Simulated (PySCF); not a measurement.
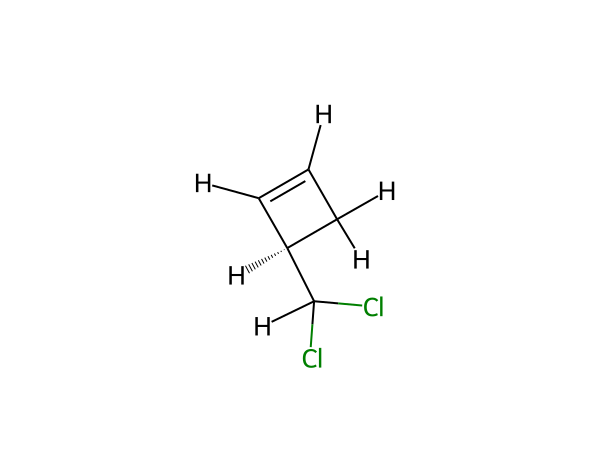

Transcribe the drawing into SMILES.

Answer. ClC(Cl)[C@H]1C=CC1

What is the molecular formula?

Answer. C5H6Cl2.

An optimisation with GFN2-xTB gave a structure of which point group?

Answer. C1.

The parts below concern this one geometry. Atoms keep their numbers from picture to picture. Computed geometry: GFN2-xTB optimisation. No frequency run is at hand to confirm it as a minimum.

## Geometry

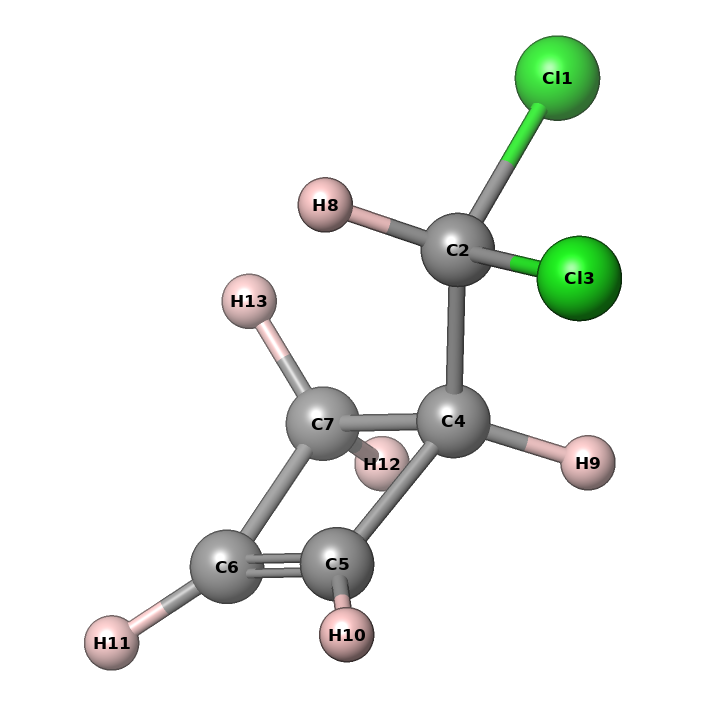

Atoms fade into the background with distance from the viewer. No frequency run is at hand to confirm it as a minimum.

Find the stereocentres and stereogenic double bonds.

Answer. Centres: C4.

What are the Cahn–Ingold–Prelog descriptors?

Answer. C4: R (priorities C2 > C5 > C7 > H9).

## Ring current

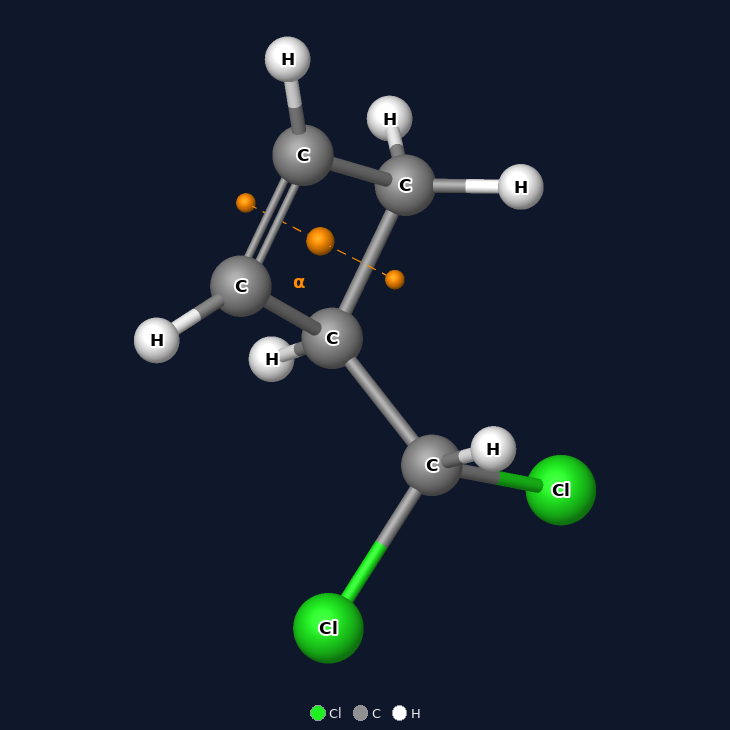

The small points mark where nucleus-independent chemical shifts (NICS) were computed: at the centre of each lettered ring and 1 Å above and below it. No frequency run is at hand to confirm it as a minimum. Method: GIAO PBE0/pcSseg-1 NMR shielding, non-relativistic, gas phase (PySCF 2.14.0).

Give NICS(0), NICS(1) and the out-of-plane component NICS(1)zz for each ring (means of the two sides).

```csv
ring,members,NICS(0),NICS(1),NICS(1)zz
α,C4,0.4,−2.5,0.7
```

Values in ppm.

## Polarisability

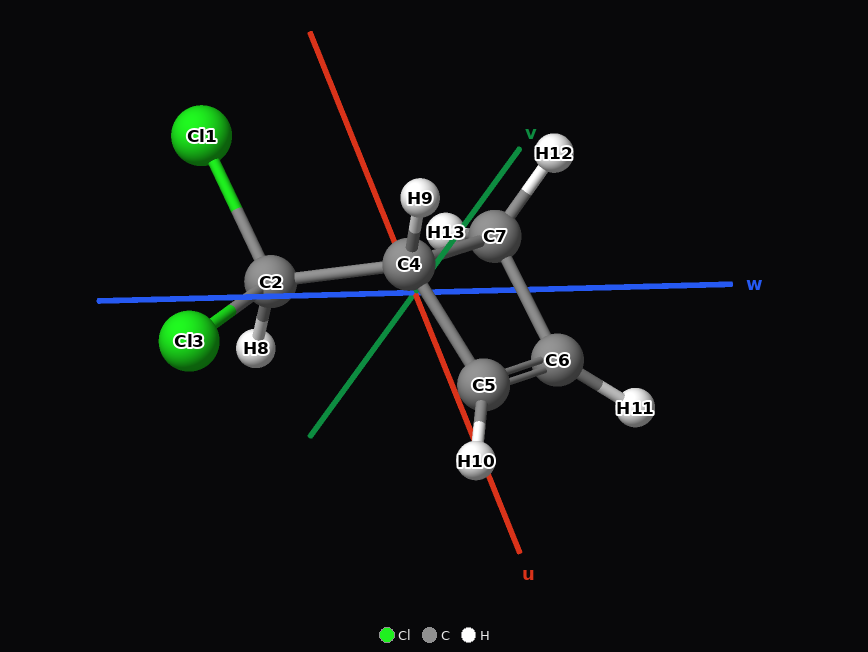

The lines u, v and w are the principal axes of the static dipole polarisability. No frequency run is at hand to confirm it as a minimum. Method: PBE0/def2-SVPD (PySCF 2.14.0).

Along which axis is the molecule most polarisable, and along which least?

Answer. Most along w, least along v.

Give the three principal values.

Answer. u 90.2, v 64.0, w 96.9 bohr³; mean 83.7, anisotropy 30.2 bohr³.

## NMR shielding

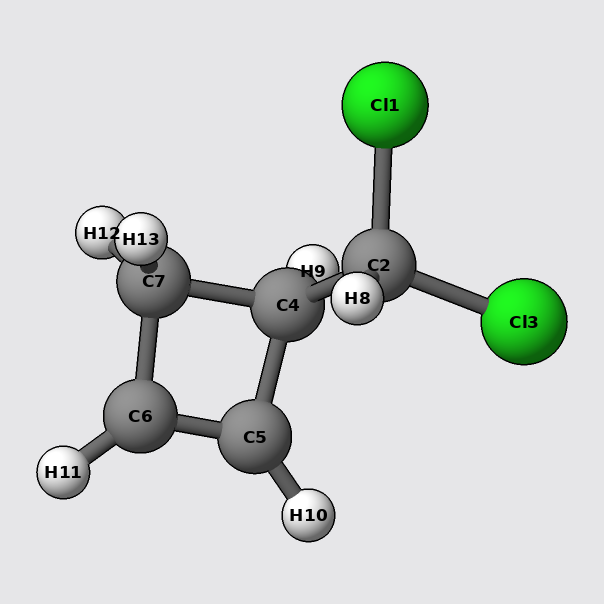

No frequency run is at hand to confirm it as a minimum. Method: GIAO PBE0/pcSseg-1 NMR shielding, non-relativistic, gas phase (PySCF 2.14.0). Principal shieldings σ11 ≤ σ22 ≤ σ33, span Ω = σ33 − σ11, skew κ = 3(σiso − σ22)/Ω.

Give the shielding tensors of the C atoms.

| atom | σ11 | σ22 | σ33 | σiso | Ω | κ |
| --- | --- | --- | --- | --- | --- | --- |
| C2 | 57.4 | 112.8 | 118.4 | 96.2 | 61.1 | −0.82 |
| C4 | 115.1 | 127.4 | 148.2 | 130.2 | 33.1 | 0.26 |
| C5 | −68.1 | 41.4 | 145.4 | 39.6 | 213.5 | −0.03 |
| C6 | −77.0 | 36.0 | 157.5 | 38.8 | 234.5 | 0.04 |
| C7 | 135.1 | 150.1 | 161.9 | 149.1 | 26.8 | −0.12 |

Shieldings and span in ppm.

Wall times with 13 atoms in the input: PBE0/pcSseg-1 NMR shielding, 29 s; TDDFT PBE0/def2-SVPD, 47 s. They ran on one thread of Arm Neoverse N1. Each time covers all that its run computed. The hosts were shared with other jobs.
